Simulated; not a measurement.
**Run report: LaYN$_{2}$, Wannier-function calculation**

LaYN$_{2}$ (P3m1, 4 atoms in the cell), computed with maximally localised Wannier functions of PBE bands, plane waves, PAW, no spin polarisation.

The structure was built on a prototype by a generator; it need not be a known phase. The geometry comes from this level: r2SCAN. It belongs to a series of runs on one base structure; here: anion s p.

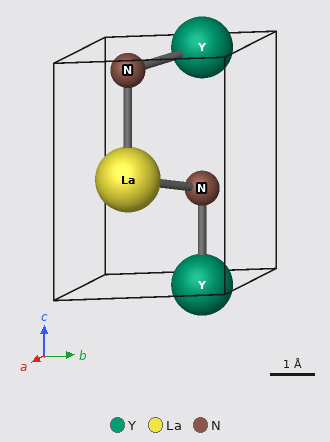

**Figure 1.** The input geometry (ball-and-stick view of the cell of the calculation, seen slightly off an axis). An atom can appear more than once, as a periodic image.

**Input file**
```yaml
crystal:
  lattice:
    - [4.0515511915, 0.0, 0.0]
    - [-2.0257755957, 3.5087462565, 0.0]
    - [0.0, 0.0, 5.5434424525]
  atoms:
    - { symbol: "Y", position: [0.3333333333, 0.6666666667, -0.0232467171] }
    - { symbol: La, position: [0.6666666667, 0.3333333333, 0.4648607815] }
    - { symbol: "N", position: [0.3333333333, 0.6666666667, 0.3833810853] }
    - { symbol: "N", position: [0.6666666667, 0.3333333333, 0.9250048503] }
kpoints:
  mp_grid: { grid: [6, 6, 4] }
  band_path:
    path:
      - [[0.0, 0.0, 0.0], [0.5, 3.581844200357e-18, -2.589744466691e-18], [0.3333333333333, 0.3333333333333, -1.726496311128e-18], [0.0, 0.0, 0.0], [-1.079381378264e-35, -1.914527119548e-35, 0.5], [0.5, 3.922602920064e-18, 0.5], [0.3333333333333, 0.3333333333333, 0.5], [-1.079381378264e-35, -1.914527119548e-35, 0.5]]
      - [[0.5, 3.922602920064e-18, 0.5], [0.5, 3.581844200357e-18, -2.589744466691e-18]]
      - [[0.3333333333333, 0.3333333333333, 0.5], [0.3333333333333, 0.3333333333333, -1.726496311128e-18]]
    npoints: 10
hamiltonian:
  xc: pbe
scf:
  occupations: { method: fixed }
  n_extra_bands: 6
output:
  forces: false
  stress: false
  eigenvalues: true
  wannier:
    kmesh: [6, 6, 2]
    projections: [{ species: "N", l: s, shell: 2 }, { species: "N", l: p, shell: 2 }]
    minimise: true
    write_hr: true
    conv_tol: 1.0e-08
    max_iter: 3000
```

**File wannier.win**
```
! dft wannier90 interface
! projections by site (counted from 0) and shell: 2 2S, 3 2S, 2 2P, 3 2P
! states of the run's bands (counted from 1): 9-16
! their least projectability: 0.6477
num_bands = 8
num_wann  = 8
num_iter  = 2000
conv_tol = 1e-8
conv_window = 5
guiding_centres = true
shell_list = 3 1
write_hr = true

begin unit_cell_cart
Ang
        4.051551191458366  -2.8867506440883697e-11                      0.0
       -2.025775595704183       3.5087462565504888                      0.0
                      0.0                      0.0             5.5434424525
end unit_cell_cart

begin atoms_frac
Y        0.33333333333333326       0.6666666666666666            -0.0232467171
La        0.6666666666666666       0.3333333333333333             0.4648607815
N        0.33333333333333326       0.6666666666666666             0.3833810853
N         0.6666666666666666       0.3333333333333333             0.9250048503
end atoms_frac

mp_grid = 6 6 2
```

Machine: 4 threads of Arm Neoverse V2, 24 GiB of memory available, shared host.

Launched with:
```bash
dft run input.yaml --threads 4 --pin off --max-ram 3686MiB --backend cpu --events-out ev --progress --plain --runs-dir out
```

**What the program printed**
```
La: projections on atomic orbitals take those of the free atom [Kr 4d10] 4f0 5s2 5p6 5d1 6s2, of charge +0.00 (hamiltonian.pseudopotentials.projection_atoms); the dataset's partial waves leave at most 1.9e-5 of an orbital's norm unspanned inside its sphere
scf.n_extra_bands = 6 over 16 filled bands (N_el = 32.0): the run solves 22 bands
Engine: dft, aarch64-unknown-linux-gnu
Pseudopotentials: kind: paw
Pseudopotential: Y, paw, valence charge 11, recommended cutoff 420 eV (normal), Y.paw
Pseudopotential: La, paw, valence charge 11, recommended cutoff 420 eV (normal), La.paw
Pseudopotential: N, paw, valence charge 5, recommended cutoff 420 eV (normal), N.paw
Functional definition: PBE
  parameter kappa = 0.804
  parameter beta = 0.06672455060314922
  exchange = pbe_x(kappa = kappa, mu = beta*pi^2/3)
  correlation = pbe_c(beta = beta)
Crystal: 4 atoms, lattice volume = 78.805 Å³
Basis set: ecut = 420 eV, 1519 PW (Γ)
Bands: 22, of which v1, the nominal top of the filled ones, is band 16 counted from 1 (15 counted from 0)
Symmetry: 6 space group operations
Space group: P3m1 (ITA 156), of the structure as read, at distance tolerance 4.3e-5 Å
k-points: 24 of 144 (time reversal used)
Non-local potential: Y, projectors of the file, l = 0: 3, l = 1: 2, l = 2: 2, l = 3: 1
Non-local potential: La, projectors of the file, l = 0: 3, l = 1: 2, l = 2: 2, l = 3: 3
Non-local potential: N, projectors of the file, l = 0: 2, l = 1: 2, l = 2: 1
PAW form: soft (Blöchl's): semilocal exchange-correlation on the pseudo side does not see the compensation charge
PAW one-centre angular grid: Y, 590 points (default); XC on 64 Gauss nodes
PAW one-centre angular grid: La, 590 points (default); XC on 64 Gauss nodes
PAW one-centre angular grid: N, 110 points (default); XC on 64 Gauss nodes
Initial density: superposition of atomic densities (neutral atoms: chi_scale 0, normalization atom), corrected by the library's trained network
Initial wavefunctions: pseudopotential atomic-orbital guess
Functional: x = pbe(κ = 0.804, μ = 0.2195149727645171), c = pbe(β = 0.06672455060314922)
SCF iter   1: F=—  HF=-10872.359878 eV  |F-HF|=—  |Δ(HF+E_count)|=         —  Δρ=2.57e-3  dr2=7.22e-3  ethr=1.77e-3  ⟨swp⟩=4.1  Hψ=1871  notcnv=0  defer=82
preconditioner: auto → Resta (q_TF=auto, 2.348 Å⁻¹)  ε∞=3.7  [insulator: Δε(μ)=1.804 eV  Ē_g=13.456 eV  n_scr=22 (ndim 8)  ℏωp=22.1 eV  f_vac=0.005  ε∞_Penn≈3.7]
SCF iter   2: F=—  HF=-10872.360691 eV  |F-HF|=—  |Δ(HF+E_count)|=   8.13e-4  Δρ=1.36e-3  dr2=1.39e-3  ethr=2.26e-5  ⟨swp⟩=2.2  Hψ=1093  notcnv=0  defer=94
SCF iter   3: F=—  HF=-10872.360834 eV  |F-HF|=—  |Δ(HF+E_count)|=   1.43e-4  Δρ=6.84e-4  dr2=4.34e-4  ethr=4.36e-6  ⟨swp⟩=2.2  Hψ=754  notcnv=0  defer=94
SCF iter   4: F=—  HF=-10872.360919 eV  |F-HF|=—  |Δ(HF+E_count)|=   8.48e-5  Δρ=2.22e-4  dr2=3.54e-5  ethr=1.36e-6  ⟨swp⟩=2.0  Hψ=697  notcnv=0  defer=94
SCF iter   5: F=—  HF=-10872.360939 eV  |F-HF|=—  |Δ(HF+E_count)|=   1.99e-5  Δρ=8.43e-5  dr2=6.58e-6  ethr=1.10e-7  ⟨swp⟩=2.4  Hψ=880  notcnv=0  defer=93
SCF iter   6: F=—  HF=-10872.360938 eV  |F-HF|=—  |Δ(HF+E_count)|=   2.87e-7  Δρ=4.28e-5  dr2=1.86e-6  ethr=2.06e-8  ⟨swp⟩=2.0  Hψ=682  notcnv=0  defer=93
SCF iter   7: F=—  HF=-10872.360938 eV  |F-HF|=—  |Δ(HF+E_count)|=   1.67e-7  Δρ=1.48e-5  dr2=2.66e-7  ethr=5.80e-9  ⟨swp⟩=2.0  Hψ=614  notcnv=0  defer=93
SCF iter   8: F=-10872.360939 eV  HF=-10872.360939 eV  |F-HF|=1.38e-9  |Δ(HF+E_count)|=   8.75e-8  Δρ=3.50e-6  dr2=1.68e-8  ethr=3.13e-10  ⟨swp⟩=8.3  Hψ=1990  notcnv=0
SCF 1 converged in 8 iterations: F = -10872.360939 eV  dr2 = 1.68e-8
  greatest PAW one-centre occupation: 0.993 electrons in one spin orbital (limit 2), on the Y atom at site 0 (counted from 0), in its partial waves of l = 0
NSCF: frozen V_eff on 93 k-points
NSCF: frozen V_eff on 17 k-points
the Wannier pass solved 17 of the 72 points of its mesh, and has the states at the others by symmetry: states obtained by the crystal's operations at points that were solved too leave a residual of 1.76e-13 eV (read by the count's bands and the next), within 8.33e-6 eV
SCF converged after 8 iterations
Free energy (F): -10872.360939 eV
Harris-Foulkes:  -10872.360939 eV  (|F-HF|=1.38e-9)
Internal energy: -10872.360939 eV  (E = F + TS)
E sigma→0 (E₀):  -10872.360939 eV
Fermi energy:    9.075473 eV
--- Per-component energies (eV) ---
  E_band       = -121.056582
  E_kinetic    = 758.675056
  E_local      = -1386.472524  (includes V_loc(G=0)·N_el)
  E_nonlocal   = 236.888374
  E_hartree    = 463.191370
  E_xc         = -435.262118
  E_vxc        = -502.426888  (∫ρ·V_xc dr)
  E_paw        = -8495.615218  (= ΣΔE_a)
  E_vpaw       = -154.105418  (= ΣTr[D̂ρ^β])
  E_aug_tail   = 0.000186  (compensation charges beyond the density's cutoff)
  E_ewald      = -2013.766066
  E_smearing   = -0.000000  (= −TS)
  E_closure    = 0.000000  (closes the sum)
  Σ components = -10872.360939   (vs F -10872.360939, Δ=0.00e0)
--- Band table (eV; the first three rows and the last of 24) ---
  k-point 0: bands = ["-31.5315", "-21.3370", "-11.8140", "-11.5079", "-11.5079", "-5.3984", "-4.9950", "-4.9950", "-2.6526", "-2.3289", "7.1531", "7.1531", "7.7734", "7.7734", "8.1162", "8.9746", "10.8894", "12.4638", "12.4638", "12.9819", "13.6290", "13.6290"]
  k-point 1: bands = ["-31.5314", "-21.3381", "-11.8039", "-11.5073", "-11.5073", "-5.5870", "-4.9962", "-4.9962", "-2.5132", "-2.0791", "7.1541", "7.1541", "7.5735", "7.6628", "7.6628", "8.2505", "11.4453", "12.8149", "12.8149", "13.0304", "13.5273", "13.5273"]
  k-point 2: bands = ["-31.5313", "-21.3392", "-11.7938", "-11.5067", "-11.5067", "-5.7495", "-4.9974", "-4.9974", "-2.4236", "-1.7931", "7.1697", "7.1729", "7.1729", "7.5393", "7.5393", "7.6256", "11.9882", "12.6353", "13.2339", "13.2339", "13.4335", "13.4335"]
  k-point 23: bands = ["-31.5173", "-21.2409", "-11.8026", "-11.7695", "-11.6294", "-6.4815", "-5.5337", "-5.3857", "-1.4004", "-0.7111", "6.8036", "7.2331", "8.0139", "8.0489", "8.0925", "9.0755", "11.6332", "11.7718", "12.8814", "13.3917", "13.4319", "13.6542"]
Wannier search: line search 1 of at most 3000: gauge-dependent spread (as the search counts it) 2.8011887 Å², largest recent change 1.1e-1 Å² and fall left 4.8e-3 Å² against conv_tol 1.0e-8 Å², 0 stops escaped
```

**File wannier.spreads.toml**
```
omega_i_ang2 = 13.84092221786932
omega_d_ang2 = 0.032027051126306584
omega_od_ang2 = 1.4293273848418837
omega_total_ang2 = 15.30227665383751
least_projectability = 0.647671534055949
b_vectors_match_mmn = true
n_iter = 54
converged = true
rejected_fitted_steps = 3

[[wannier]]
r = [2.0257771705488814, 1.1695818947846104, 5.540119280732663]
spread = 1.5602788357920971

[[wannier]]
r = [1.688971183488859, 0.9751282246836671, 4.951410422137663]
spread = 1.736372206228296

[[wannier]]
r = [2.0257750297438935, 1.5584897661537607, 4.951409277469409]
spread = 1.7363725339042517

[[wannier]]
r = [2.3625789600505276, 0.9751284556253584, 4.951407454011599]
spread = 1.7363728048456615

[[wannier]]
r = [-0.00000010948853233616287, 2.3391642106497543, 2.098213880516649]
spread = 1.8663674812619284

[[wannier]]
r = [0.47032488414785795, 2.0676181513982796, 2.1758966424011197]
spread = 2.2221707437076663

[[wannier]]
r = [0.0000031886330963551466, 2.882250339069501, 2.1758971804430356]
spread = 2.222170988656549

[[wannier]]
r = [-0.47032795761393803, 2.067623989526687, 2.1758972759780058]
spread = 2.222171059441143

[[curvature_check]]
after_line_search = 29
omega_tilde_before_ang2 = 1.7969275606880533
krylov_steps = 41
lowest_ritz_value_ang2 = -0.8528230728620186
residual_ang2 = 3.670423064360655e-18
settled = true
first_negative_step = 3
curvature_along_ang2 = -0.8397183299782276
angle_rad = 0.6522058168316509
omega_tilde_after_ang2 = 1.631264971550562
outcome = "escaped"

[[curvature_check]]
after_line_search = 54
omega_tilde_before_ang2 = 1.4613544359681903
krylov_steps = 28
lowest_ritz_value_ang2 = 0.06402326909650997
residual_ang2 = 3.380917345483618e-10
settled = true
outcome = "no-negative-curvature"
```

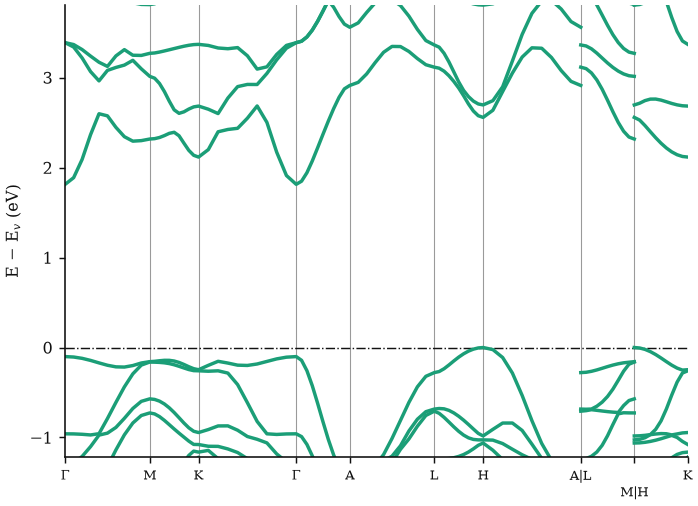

**Figure 2.** Band structure along Γ–M–K–Γ–A–L–H–A|L–M|H–K, with energies from the valence-band top. There is a gap of 1.81 eV on this path, indirect, from H to Γ.

**Summary**

```tsv
quantity	value
outcome	converged
space group (tolerance 0.01 Å)	P3m1 (156)
electrons treated	32
free energy	−10872.3609 eV
total spread of the Wannier functions	15.302 Å²
Fermi energy	9.075 eV
gap on the k-point mesh	1.81 eV
wall time	3 s (CPU time 11 s)
peak memory	0.37 GiB
```
